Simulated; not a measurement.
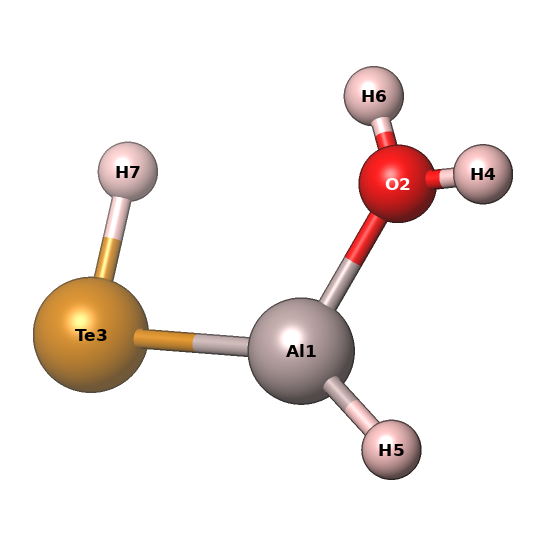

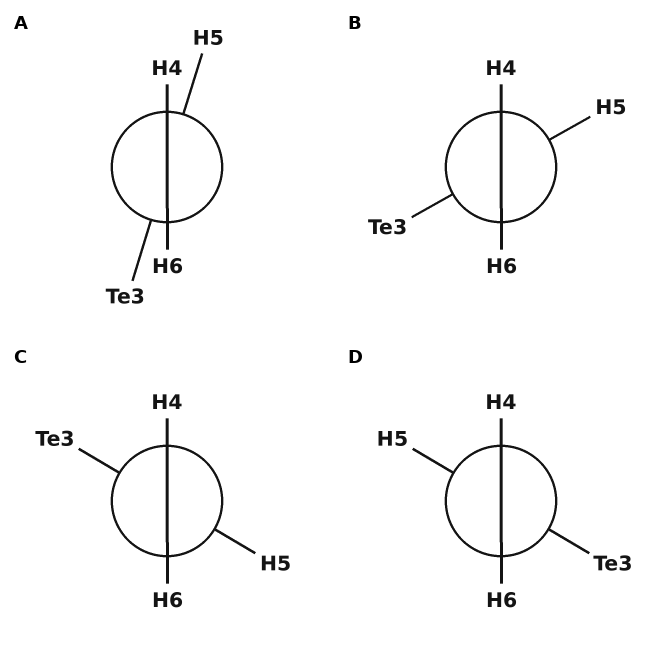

Depth is shown by fading: the farther an atom, the more it takes the colour of the background. Bonds that would overlap in a projection are set slightly apart. State: charge +1, singlet. The computed structure is the end point of a PBE-D4/def2-SVP optimisation. No frequency run is at hand to confirm it as a minimum.

> Which Newman projection shows the view along O2–Al1, with O2 in front?

A. The torsion angle H4–O2–Al1–Te3 is −179°, antiperiplanar (anti).

The calculation behind this (7 atoms in its input) took 9.5 s (wall time) on 2 threads of AMD EPYC 9R45. The host was shared, and the program was a development build.
